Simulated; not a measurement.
# Nudged elastic band of CH$_{8}$N$_{2}$OSi (part 2 of 2)

Continued. System: CH$_{8}$N$_{2}$OSi. Method: UKS PBE-D4/6-31G*. It belongs to a series of runs on one base structure; here: band between the two ends.

Geometry of the input (Å):
```
H  0.4075  1.1002  1.3702
N  0.1128  0.1179  1.1921
C  -0.0849  -0.2172  -0.1172
Si -0.8891  -1.9179  -0.4883
N  0.2809  0.6213  -1.0526
H  0.7502  2.1887  -0.2370
O  0.9774  2.7184  0.5891
H  -0.3189  -0.4233  1.9340
H  -0.8095  -2.8356  0.6982
H  -0.1756  -2.5309  -1.6542
H  -2.3300  -1.7232  -0.8529
H  0.1258  0.2428  -1.9938
H  1.9535  2.6588  0.6125
```

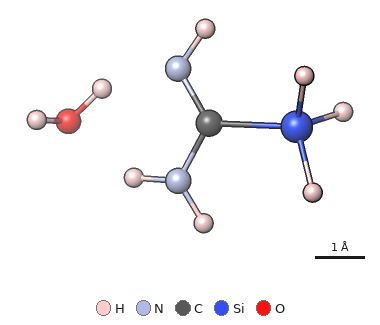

**Figure 1.** The input geometry (ball-and-stick view, seen at a tilt).

```
Total energy: -14059.25961968 eV, -516.6682613147 hartree
Atom 0 at     0.473008     1.378738     1.240127 Å, force     0.002346    -0.000260     0.003239 eV/Å
Atom 1 at     0.047236     0.223691     1.223560 Å, force    -0.019086    -0.031399    -0.016088 eV/Å
Atom 2 at    -0.088236    -0.170705    -0.046209 Å, force     0.012759     0.031935     0.007647 eV/Å
Atom 3 at    -0.862139    -1.861529    -0.484378 Å, force     0.001688    -0.001602    -0.000123 eV/Å
Atom 4 at     0.298965     0.687067    -0.994951 Å, force    -0.019600    -0.035333    -0.002702 eV/Å
Atom 5 at     0.664197     1.734307    -0.462108 Å, force     0.003132    -0.002278    -0.002569 eV/Å
Atom 6 at     0.878418     2.458925     0.612962 Å, force     0.010617     0.002998    -0.000017 eV/Å
Atom 7 at    -0.250613    -0.418269     1.956619 Å, force     0.009059     0.022400     0.019496 eV/Å
Atom 8 at    -0.719716    -2.790345     0.683331 Å, force     0.002216    -0.006234     0.006122 eV/Å
Atom 9 at    -0.172121    -2.433856    -1.685420 Å, force     0.003587    -0.002725    -0.008155 eV/Å
Atom 10 at    -2.315595    -1.680596    -0.797992 Å, force    -0.009026    -0.001054    -0.000706 eV/Å
Atom 11 at     0.194136     0.404693    -1.968529 Å, force     0.013219     0.027928    -0.005520 eV/Å
Atom 12 at     1.852359     2.467877     0.723092 Å, force    -0.010910    -0.004377    -0.000623 eV/Å
Dipole moment:     0.056650    -0.609325    -0.122236 e Å
this run last wrote the band of iteration 7 to [file]
```

The last band as extended XYZ (Å, eV, eV/Å)
```
13
Properties=species:S:1:pos:R:3:forces:R:3 image=0 energy=-14059.76479
H     0.4075    1.1002    1.3702    0.0030  -0.0001   0.0047
N     0.1128    0.1179    1.1921   -0.0006   0.0039  -0.0033
C    -0.0849   -0.2172   -0.1172    0.0093  -0.0214   0.0029
Si   -0.8891   -1.9179   -0.4883    0.0002   0.0059  -0.0013
N     0.2809    0.6213   -1.0526   -0.0096   0.0090   0.0035
H     0.7502    2.1887   -0.2370    0.0003  -0.0025  -0.0022
O     0.9774    2.7184    0.5891    0.0026   0.0045  -0.0008
H    -0.3189   -0.4233    1.9340   -0.0026  -0.0006  -0.0020
H    -0.8095   -2.8356    0.6982   -0.0008   0.0008   0.0015
H    -0.1756   -2.5309   -1.6542    0.0013  -0.0013  -0.0002
H    -2.3300   -1.7232   -0.8529   -0.0030   0.0015   0.0012
H     0.1258    0.2428   -1.9938    0.0028  -0.0011  -0.0060
H     1.9535    2.6588    0.6125   -0.0030   0.0013   0.0022
13
Properties=species:S:1:pos:R:3:forces:R:3 image=1 energy=-14059.75219
H     0.3580    1.1534    1.3612   -0.0098  -0.0392   0.0146
N     0.0669    0.1643    1.1946   -0.0098  -0.0242  -0.0067
C    -0.0873   -0.2004   -0.1102    0.0137  -0.0101   0.0066
Si   -0.8756   -1.9001   -0.4847   -0.0113  -0.0226  -0.0010
N     0.2876    0.6283   -1.0523   -0.0006   0.0054  -0.0235
H     0.7575    2.1172   -0.2702    0.0106   0.1022   0.0274
O     0.9644    2.6718    0.5544    0.0462   0.0666   0.0188
H    -0.2975   -0.4083    1.9480   -0.0283  -0.0122  -0.0140
H    -0.7400   -2.8337    0.6832   -0.0087  -0.0203   0.0024
H    -0.1861   -2.4710   -1.6852   -0.0076  -0.0233  -0.0049
H    -2.3296   -1.7140   -0.7960   -0.0111  -0.0193  -0.0003
H     0.1523    0.2483   -1.9948   -0.0110  -0.0462   0.0006
H     1.9293    2.5442    0.6522    0.0276   0.0432  -0.0199
13
Properties=species:S:1:pos:R:3:forces:R:3 image=2 energy=-14059.66816
H     0.3751    1.2005    1.3312   -0.1291  -0.2159   0.1457
N     0.0514    0.1995    1.2029   -0.0118  -0.0857  -0.0564
C    -0.0877   -0.1835   -0.0943    0.0079  -0.0317  -0.0553
Si   -0.8690   -1.8785   -0.4821   -0.0193  -0.0429  -0.0004
N     0.2939    0.6454   -1.0371   -0.0065  -0.0491  -0.0815
H     0.7462    1.9831   -0.3048    0.1117   0.3878   0.1785
O     0.9208    2.5790    0.5320    0.1007   0.2505  -0.0372
H    -0.2547   -0.3979    1.9628   -0.0243   0.0105   0.0077
H    -0.7280   -2.8096    0.6859   -0.0179  -0.0396   0.0065
H    -0.1746   -2.4430   -1.6828   -0.0081  -0.0268  -0.0017
H    -2.3216   -1.6921   -0.7966   -0.0198  -0.0275   0.0025
H     0.1642    0.3061   -1.9921   -0.0523  -0.1816  -0.0309
H     1.8840    2.4910    0.6751    0.0687   0.0520  -0.0774
13
Properties=species:S:1:pos:R:3:forces:R:3 image=3 energy=-14059.44374
H     0.4206    1.2755    1.2831   -0.3019  -0.5951   0.2559
N     0.0500    0.2244    1.2154    0.0073  -0.0229  -0.0738
C    -0.0874   -0.1723   -0.0695    0.0098   0.0027  -0.1246
Si   -0.8640   -1.8655   -0.4818   -0.0128  -0.0285   0.0144
N     0.2958    0.6672   -1.0138   -0.0286  -0.1148  -0.1184
H     0.7112    1.8500   -0.3658    0.2811   0.6656   0.5585
O     0.8906    2.4939    0.5479    0.0792   0.2056  -0.3679
H    -0.2457   -0.3994    1.9620    0.0342   0.1267   0.0474
H    -0.7223   -2.7965    0.6851   -0.0135  -0.0373   0.0117
H    -0.1719   -2.4342   -1.6832   -0.0001  -0.0009   0.0086
H    -2.3169   -1.6829   -0.7975   -0.0127  -0.0131   0.0046
H     0.1818    0.3672   -1.9807   -0.0676  -0.2080  -0.0677
H     1.8580    2.4725    0.6987    0.0256   0.0201  -0.1485
13
Properties=species:S:1:pos:R:3:forces:R:3 image=5 energy=-14059.44557
H     0.5351    1.5219    1.2101    0.3639   0.8188  -0.1729
N     0.0422    0.1976    1.2321   -0.0488  -0.1471   0.0495
C    -0.0923   -0.1819   -0.0256   -0.0163  -0.0432   0.1090
Si   -0.8636   -1.8642   -0.4891   -0.0089  -0.0240  -0.0260
N     0.2997    0.6844   -0.9866   -0.0083  -0.0596   0.0654
H     0.6262    1.6586   -0.5524   -0.2101  -0.4260  -0.5259
O     0.8752    2.4653    0.6882   -0.0092   0.0458   0.4221
H    -0.2630   -0.4576    1.9497   -0.0733  -0.2169  -0.0349
H    -0.7187   -2.7900    0.6805    0.0039   0.0038  -0.0120
H    -0.1739   -2.4380   -1.6905   -0.0087  -0.0261  -0.0263
H    -2.3179   -1.6828   -0.8001   -0.0139  -0.0142  -0.0124
H     0.1983    0.4248   -1.9646    0.0372   0.1311   0.0167
H     1.8526    2.4619    0.7483   -0.0075  -0.0424   0.1478
13
Properties=species:S:1:pos:R:3:forces:R:3 image=6 energy=-14059.66886
H     0.5765    1.6673    1.2165    0.1239   0.4142   0.0190
N     0.0371    0.1683    1.2443   -0.0245  -0.0748   0.0510
C    -0.0975   -0.2023   -0.0075    0.0025  -0.0495   0.0310
Si   -0.8681   -1.8764   -0.4955   -0.0174  -0.0370  -0.0191
N     0.3006    0.6557   -0.9845   -0.0168  -0.1006   0.0145
H     0.5951    1.6113   -0.6342   -0.0828  -0.1335  -0.2353
O     0.8977    2.5370    0.7427    0.0770   0.2105   0.1498
H    -0.2792   -0.5180    1.9314   -0.0502  -0.1723  -0.0510
H    -0.7206   -2.7982    0.6753   -0.0065  -0.0261  -0.0115
H    -0.1788   -2.4489   -1.6985   -0.0141  -0.0314  -0.0276
H    -2.3221   -1.6915   -0.8063   -0.0190  -0.0256  -0.0172
H     0.1871    0.4275   -1.9660   -0.0250   0.0099  -0.0063
H     1.8722    2.4683    0.7823    0.0529   0.0161   0.1026
13
Properties=species:S:1:pos:R:3:forces:R:3 image=7 energy=-14059.75142
H     0.5888    1.8031    1.2413    0.0091   0.1002   0.0203
N     0.0291    0.1472    1.2501   -0.0091  -0.0081   0.0184
C    -0.0984   -0.2247    0.0007    0.0138  -0.0084  -0.0115
Si   -0.8735   -1.8973   -0.5040   -0.0075  -0.0179  -0.0076
N     0.3197    0.6177   -0.9873   -0.0069  -0.0288   0.0009
H     0.5873    1.5796   -0.6810   -0.0025  -0.0293  -0.0327
O     0.9402    2.6293    0.7684    0.0392   0.0681   0.0164
H    -0.2881   -0.5704    1.9094   -0.0089  -0.0381  -0.0173
H    -0.7320   -2.8255    0.6626   -0.0072  -0.0230  -0.0084
H    -0.1905   -2.4721   -1.7106   -0.0089  -0.0167  -0.0130
H    -2.3276   -1.7097   -0.8179   -0.0078  -0.0157  -0.0073
H     0.1364    0.4154   -1.9641   -0.0301  -0.0127   0.0019
H     1.9085    2.5076    0.8325    0.0269   0.0304   0.0400
13
Properties=species:S:1:pos:R:3:forces:R:3 image=8 energy=-14059.76409
H     0.5852    1.8750    1.2401    0.0075   0.0037  -0.0038
N     0.0312    0.1357    1.2445    0.0063   0.0094   0.0087
C    -0.0885   -0.2473   -0.0011   -0.0074  -0.0170  -0.0042
Si   -0.8884   -1.9133   -0.5108    0.0013   0.0002  -0.0041
N     0.3643    0.5727   -0.9952    0.0084  -0.0067   0.0135
H     0.6396    1.5323   -0.7005   -0.0013   0.0067  -0.0050
O     0.9465    2.6845    0.7609   -0.0045   0.0062  -0.0031
H    -0.2957   -0.5818    1.9009   -0.0041  -0.0021  -0.0038
H    -0.7186   -2.8703    0.6290    0.0007  -0.0010  -0.0011
H    -0.2547   -2.4745   -1.7515   -0.0027   0.0023   0.0021
H    -2.3524   -1.7180   -0.7732    0.0021   0.0006   0.0015
H     0.1226    0.3923   -1.9641   -0.0029   0.0044  -0.0037
H     1.9088    2.6127    0.9211   -0.0034  -0.0068   0.0031
```

Summary

| quantity | value |
| --- | --- |
| outcome | converged |
| highest image above the start | 0.505 eV |
| highest image above the end | 0.504 eV |
| hardware | 4 threads of Arm Neoverse N1, 16 GiB of memory available, shared host |
| wall time | 2.6 min (CPU time 9.9 min) |
| peak memory | 0.18 GiB |

Notes

Whether the highest image is a saddle point, and of what order, was not checked.
